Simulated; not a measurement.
**SiHBr2OF: geometry relaxation**

- system: SiHBr2OF
- method: RKS r2SCAN-D4/def2-SVP

Figures and captions count atoms from 1; the log counts them from 0 in places.

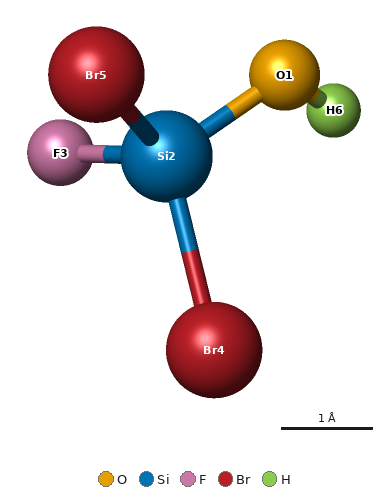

Figure 1. The structure as given in the input (ball-and-stick view, seen at an oblique angle; atoms are numbered from 1 in the order of the input).

### Input
```yaml
crystal:
  periodic: [false, false, false]
  atoms:
    - { symbol: O, position_ang: [-0.455132, 0.30071, 1.255937] }
    - { symbol: Si, position_ang: [0.209605, 0.047374, -0.234463] }
    - { symbol: F, position_ang: [1.620694, -0.751747, -0.105363] }
    - { symbol: Br, position_ang: [-1.10012, -1.192896, -1.526291] }
    - { symbol: Br, position_ang: [0.598733, 2.0205, -1.123591] }
    - { symbol: H, position_ang: [-0.831681, -0.48804, 1.68767] }
basis:
  gaussian: { orbitals: def2-SVP }
hamiltonian:
  xc: r2scan
  dispersion: d4
output:
  forces: true
relax:
  f_tol: 0.003
  max_steps: 120
```

Launched with:
```bash
dft run input.yaml --threads 1 --pin off --max-ram 2560MiB --backend cpu --events-out ev --progress --plain --runs-dir out
```

### Log
```
The last accepted step is kept in [file] (removed where the run ends without a failure and the disk answers)
Engine: dft, aarch64-unknown-linux-gnu
Functional definition: r2SCAN
  parameter k0 = 0.174
  parameter k1 = 0.065
  parameter a1 = 4.9479
  exchange = r2scan_x(k0 = k0, k1 = k1, a1 = a1)
  correlation = r2scan_c
1235 factors; their error is unknown
mean field evaluation 1: about -152724.5139 eV, gradient 5.6e1 eV
mean field evaluation 2: about -152706.1607 eV, gradient 1.1e2 eV
mean field evaluation 4: about -152729.6932 eV, gradient 7.3e0 eV
mean field evaluation 8: about -152729.6311 eV, gradient 1.3e-1 eV
mean field evaluation 16: about -152729.6312 eV, gradient 2.4e-5 eV
mean field -152729.63116445 eV, -5612.7104214312 hartree, gradient 2.4e-5 eV, S^2 0.000000; 0 other end points of the search recorded, 0 dependent functions left out
the calculation of the forces begins
reference -152729.63117166 eV, -5612.7104216963 hartree; 51, 51 occupied and 64, 64 virtual orbitals, 1235 factors
relax step   1: F+E_penalty+E_count = -152729.67794871 eV  Δ(F+E_penalty+E_count) = +0.000e0 eV  max|allowed force component| = 4.696e-1 eV/Å  Δτ_max = 0.0000 Å  (27 SCF iters, accepted)
these checks for a lower state are left out or cut short: starts, cluster_reference, orbital_swaps, neighbouring_geometries, increment
1235 factors; their error is unknown
mean field -152729.64154136 eV, -5612.7108027758 hartree, gradient 7.9e-5 eV, S^2 0.000000; 0 other end points of the search recorded, 0 dependent functions left out
the calculation of the forces begins
reference -152729.64154856 eV, -5612.7108030404 hartree; 51, 51 occupied and 64, 64 virtual orbitals, 1235 factors
relax step   2: F+E_penalty+E_count = -152729.68838917 eV  Δ(F+E_penalty+E_count) = -1.044e-2 eV  max|allowed force component| = 2.525e-1 eV/Å  Δτ_max = 0.0190 Å  (27 SCF iters, accepted)
these checks for a lower state are left out or cut short: starts, cluster_reference, orbital_swaps, neighbouring_geometries, increment
1235 factors; their error is unknown
mean field -152729.64387884 eV, -5612.7108886765 hartree, gradient 7.9e-5 eV, S^2 0.000000; 0 other end points of the search recorded, 0 dependent functions left out
the calculation of the forces begins
reference -152729.64388604 eV, -5612.7108889413 hartree; 51, 51 occupied and 64, 64 virtual orbitals, 1235 factors
relax step   3: F+E_penalty+E_count = -152729.69074971 eV  Δ(F+E_penalty+E_count) = -2.361e-3 eV  max|allowed force component| = 7.375e-2 eV/Å  Δτ_max = 0.0096 Å  (28 SCF iters, accepted)
these checks for a lower state are left out or cut short: starts, cluster_reference, orbital_swaps, neighbouring_geometries, increment
1235 factors; their error is unknown
mean field -152729.64461141 eV, -5612.7109155978 hartree, gradient 7.8e-5 eV, S^2 0.000000; 0 other end points of the search recorded, 0 dependent functions left out
the calculation of the forces begins
reference -152729.64461862 eV, -5612.7109158630 hartree; 51, 51 occupied and 64, 64 virtual orbitals, 1235 factors
relax step   4: F+E_penalty+E_count = -152729.69148673 eV  Δ(F+E_penalty+E_count) = -7.370e-4 eV  max|allowed force component| = 7.976e-2 eV/Å  Δτ_max = 0.0144 Å  (27 SCF iters, accepted)
these checks for a lower state are left out or cut short: starts, cluster_reference, orbital_swaps, neighbouring_geometries, increment
1235 factors; their error is unknown
mean field evaluation 32: about -152729.7899 eV, gradient 6.5e-1 eV
mean field -152729.64501571 eV, -5612.7109304558 hartree, gradient 7.8e-5 eV, S^2 0.000000; 0 other end points of the search recorded, 0 dependent functions left out
the calculation of the forces begins
reference -152729.64502293 eV, -5612.7109307212 hartree; 51, 51 occupied and 64, 64 virtual orbitals, 1235 factors
relax step   5: F+E_penalty+E_count = -152729.69188993 eV  Δ(F+E_penalty+E_count) = -4.032e-4 eV  max|allowed force component| = 2.824e-2 eV/Å  Δτ_max = 0.0065 Å  (28 SCF iters, accepted)
these checks for a lower state are left out or cut short: starts, cluster_reference, orbital_swaps, neighbouring_geometries, increment
1235 factors; their error is unknown
mean field -152729.64508425 eV, -5612.7109329745 hartree, gradient 1.3e-5 eV, S^2 0.000000; 0 other end points of the search recorded, 0 dependent functions left out
the calculation of the forces begins
reference -152729.64509147 eV, -5612.7109332400 hartree; 51, 51 occupied and 64, 64 virtual orbitals, 1235 factors
relax step   6: F+E_penalty+E_count = -152729.69195665 eV  Δ(F+E_penalty+E_count) = -6.672e-5 eV  max|allowed force component| = 1.550e-2 eV/Å  Δτ_max = 0.0029 Å  (23 SCF iters, accepted)
these checks for a lower state are left out or cut short: starts, cluster_reference, orbital_swaps, neighbouring_geometries, increment
1235 factors; their error is unknown
mean field -152729.64509690 eV, -5612.7109334395 hartree, gradient 4.4e-5 eV, S^2 0.000000; 0 other end points of the search recorded, 0 dependent functions left out
the calculation of the forces begins
reference -152729.64510413 eV, -5612.7109337050 hartree; 51, 51 occupied and 64, 64 virtual orbitals, 1235 factors
relax step   7: F+E_penalty+E_count = -152729.69196925 eV  Δ(F+E_penalty+E_count) = -1.260e-5 eV  max|allowed force component| = 6.463e-3 eV/Å  Δτ_max = 0.0006 Å  (20 SCF iters, accepted)
these checks for a lower state are left out or cut short: starts, cluster_reference, orbital_swaps, neighbouring_geometries, increment
1235 factors; their error is unknown
mean field -152729.64510155 eV, -5612.7109336104 hartree, gradient 4.5e-5 eV, S^2 0.000000; 0 other end points of the search recorded, 0 dependent functions left out
the calculation of the forces begins
reference -152729.64510878 eV, -5612.7109338759 hartree; 51, 51 occupied and 64, 64 virtual orbitals, 1235 factors
relax step   8: F+E_penalty+E_count = -152729.69197385 eV  Δ(F+E_penalty+E_count) = -4.595e-6 eV  max|allowed force component| = 2.451e-4 eV/Å  Δτ_max = 0.0007 Å  (20 SCF iters, accepted)
1235 factors; their error is unknown
mean field evaluation 64: about -152729.6451 eV, gradient 1.0e-3 eV
```

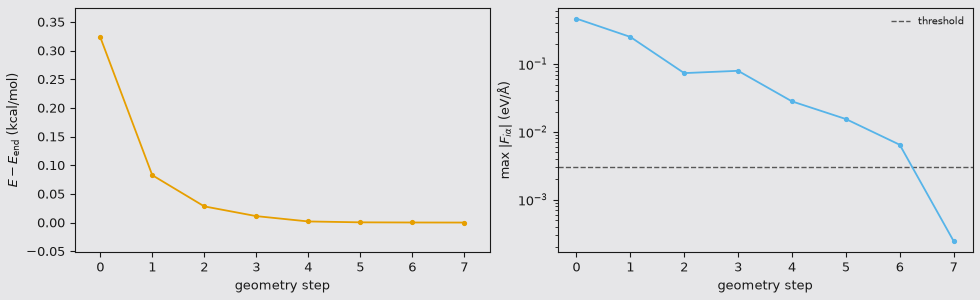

Figure 2. Progress of the relaxation, step by step (the first geometry is step 0 here and step 1 in the log).

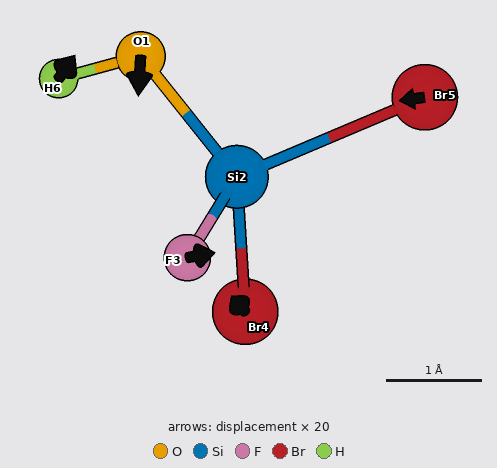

Figure 3. The starting structure with the displacements as black arrows, magnified 20 times (ball-and-stick view, seen at a tilt). The two geometries are laid on each other by the best rigid fit. O1 moves most after the best rigid fit: 0.023 Å. Largest moves by element: O 0.023 Å, H 0.020 Å, F 0.017 Å, Br 0.016 Å, Si 0.003 Å. Distances before and after: O1–Si2 1.651 → 1.635 Å, Si2–F3 1.627 → 1.612 Å, Si2–Br4 2.219 → 2.206 Å, Si2–Br5 2.199 → 2.186 Å. Among the angles that change: Si2–O1–H6 115.5° → 117.8°. After 7 geometry steps the energy has fallen by 0.32 kcal/mol. The largest force component goes from 0.47 to 0.00024 eV/Å. (Atoms are counted from 1 in the order of the input.)

```
mean field -152729.64510155 eV, -5612.7109336104 hartree, gradient 4.5e-5 eV, S^2 0.000000; 1 other end points of the search recorded, 0 dependent functions left out
the calculation of the forces begins
reference -152729.64510878 eV, -5612.7109338759 hartree; 51, 51 occupied and 64, 64 virtual orbitals, 1235 factors
Total energy: -152729.69198107 eV, -5612.7126564010 hartree
Atom 0 at    -0.443478     0.284676     1.245070 Å, force     0.000080     0.000109    -0.000031 eV/Å
Atom 1 at     0.212024     0.046574    -0.233438 Å, force     0.000085    -0.000008     0.000113 eV/Å
Atom 2 at     1.613238    -0.741121    -0.116741 Å, force    -0.000136    -0.000047     0.000013 eV/Å
Atom 3 at    -1.091504    -1.189648    -1.513084 Å, force    -0.000003    -0.000094    -0.000245 eV/Å
Atom 4 at     0.597794     2.010026    -1.114188 Å, force    -0.000100    -0.000033     0.000095 eV/Å
Atom 5 at    -0.845974    -0.474606     1.686279 Å, force     0.000073     0.000073     0.000054 eV/Å
Dipole moment:    -0.241617    -0.175067     0.222396 e Å
```

### Trajectory as extended XYZ (Å, eV, eV/Å), 8 frames, from step=1 to step=8
```
6
Properties=species:S:1:pos:R:3:forces:R:3 step=1 energy=-152729.67795
O    -0.4551    0.3007    1.2559    0.0504  -0.4509  -0.3042
Si    0.2096    0.0474   -0.2345    0.1627  -0.0426   0.2482
F     1.6207   -0.7517   -0.1054   -0.4696   0.2582  -0.0465
Br   -1.1001   -1.1929   -1.5263    0.1461   0.1238   0.1523
Br    0.5987    2.0205   -1.1236   -0.0304  -0.2197   0.0939
H    -0.8317   -0.4880    1.6877    0.1407   0.3312  -0.1438
6
Properties=species:S:1:pos:R:3:forces:R:3 step=2 energy=-152729.68839
O    -0.4552    0.2954    1.2513    0.0852  -0.1594  -0.2302
Si    0.2084    0.0535   -0.2341    0.1347  -0.0994   0.2525
F     1.6111   -0.7475   -0.1096   -0.2365   0.1571  -0.0117
Br   -1.0918   -1.1879   -1.5099   -0.0129  -0.0009  -0.0101
Br    0.6007    2.0117   -1.1213    0.0005  -0.0065   0.0128
H    -0.8311   -0.4894    1.6774    0.0290   0.1092  -0.0133
6
Properties=species:S:1:pos:R:3:forces:R:3 step=3 energy=-152729.69075
O    -0.4530    0.2942    1.2438    0.0172  -0.0664  -0.0705
Si    0.2063    0.0474   -0.2346    0.0685   0.0245   0.0737
F     1.6093   -0.7387   -0.1066   -0.0536  -0.0048  -0.0114
Br   -1.0956   -1.1885   -1.5123   -0.0052  -0.0183  -0.0111
Br    0.6017    2.0060   -1.1136   -0.0001   0.0512  -0.0358
H    -0.8266   -0.4845    1.6772   -0.0269   0.0138   0.0550
6
Properties=species:S:1:pos:R:3:forces:R:3 step=4 energy=-152729.69149
O    -0.4488    0.2894    1.2458    0.0513   0.0172  -0.0798
Si    0.2091    0.0456   -0.2324    0.0246   0.0303   0.0192
F     1.6127   -0.7386   -0.1152   -0.0221  -0.0161   0.0125
Br   -1.0927   -1.1889   -1.5136   -0.0051  -0.0125   0.0014
Br    0.5999    2.0060   -1.1131   -0.0019   0.0379  -0.0191
H    -0.8380   -0.4776    1.6825   -0.0468  -0.0568   0.0658
6
Properties=species:S:1:pos:R:3:forces:R:3 step=5 energy=-152729.69189
O    -0.4450    0.2860    1.2448    0.0073   0.0056   0.0082
Si    0.2129    0.0479   -0.2323   -0.0259   0.0074  -0.0281
F     1.6115   -0.7430   -0.1168    0.0282  -0.0016   0.0091
Br   -1.0907   -1.1897   -1.5106   -0.0056  -0.0002  -0.0064
Br    0.5977    2.0111   -1.1145    0.0032  -0.0068   0.0048
H    -0.8443   -0.4763    1.6833   -0.0073  -0.0045   0.0124
6
Properties=species:S:1:pos:R:3:forces:R:3 step=6 energy=-152729.69196
O    -0.4445    0.2853    1.2452    0.0066  -0.0056  -0.0003
Si    0.2125    0.0466   -0.2327   -0.0138   0.0093  -0.0155
F     1.6134   -0.7413   -0.1174    0.0059  -0.0026   0.0070
Br   -1.0916   -1.1897   -1.5124    0.0027   0.0020   0.0026
Br    0.5980    2.0101   -1.1143   -0.0003  -0.0049   0.0035
H    -0.8458   -0.4752    1.6855   -0.0011   0.0018   0.0027
6
Properties=species:S:1:pos:R:3:forces:R:3 step=7 energy=-152729.69197
O    -0.4440    0.2850    1.2451    0.0027  -0.0055   0.0001
Si    0.2122    0.0465   -0.2331   -0.0062   0.0050  -0.0065
F     1.6135   -0.7410   -0.1171    0.0013  -0.0021   0.0034
Br   -1.0917   -1.1896   -1.5128    0.0021   0.0008   0.0017
Br    0.5980    2.0099   -1.1142   -0.0004  -0.0012   0.0012
H    -0.8459   -0.4749    1.6860    0.0006   0.0030   0.0002
6
Properties=species:S:1:pos:R:3:forces:R:3 step=8 energy=-152729.69197
O    -0.4435    0.2847    1.2451    0.0001   0.0001   0.0000
Si    0.2120    0.0466   -0.2334    0.0001   0.0000   0.0001
F     1.6132   -0.7411   -0.1167   -0.0001   0.0000   0.0000
Br   -1.0915   -1.1896   -1.5131    0.0000  -0.0001  -0.0002
Br    0.5978    2.0100   -1.1142   -0.0001   0.0000   0.0001
H    -0.8460   -0.4746    1.6863    0.0001   0.0001   0.0001
```

### Results in brief

- outcome: converged
- total energy: −152729.6920 eV
- mean-field energy: −152729.6451 eV
- largest force (length of the vector) at the end: under 0.001 eV/Å
- hardware: 1 thread of Arm Neoverse V2, 24 GiB of memory available, shared host
- wall time: 81 s
- peak memory: 0.18 GiB
